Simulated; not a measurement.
```sh
dft run in.yaml --threads 2 --pin off --events-out ev --progress --plain --max-ram 4352MiB
```

```yaml
crystal:
  periodic: [false, false, false]
  atoms:
    - {symbol: O, position_ang: [0.372979, -1.168389, 0.527270]}
    - {symbol: Si, position_ang: [-0.982395, 3.196976, -1.427289]}
    - {symbol: Br, position_ang: [-0.417648, 1.348384, -0.598769]}
    - {symbol: H, position_ang: [-0.131174, -1.986747, 0.545089]}
    - {symbol: H, position_ang: [1.200525, -1.377964, 0.969350]}
basis:
  gaussian: {orbitals: def2-TZVPP}
total_charge: 1
hamiltonian: {xc: pbe0, dispersion: d4}
output: {orbitals: {seedname: orbitals}}
```

What structure does this define?

Formula BrH₂OSi⁺. Judged by distances it falls into 2 fragments: H2O, SiBr. All atoms lie on one plane. Coordination: 1 O bent.

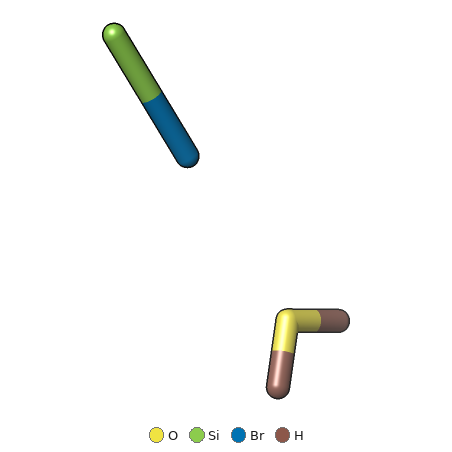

Timing: the PBE0-D4/def2-TZVPP run behind this (5 atoms in its input) took 1.8 s of wall time on 2 threads of Arm Neoverse V2. The host was shared, so the time is rough. The program was a development build.
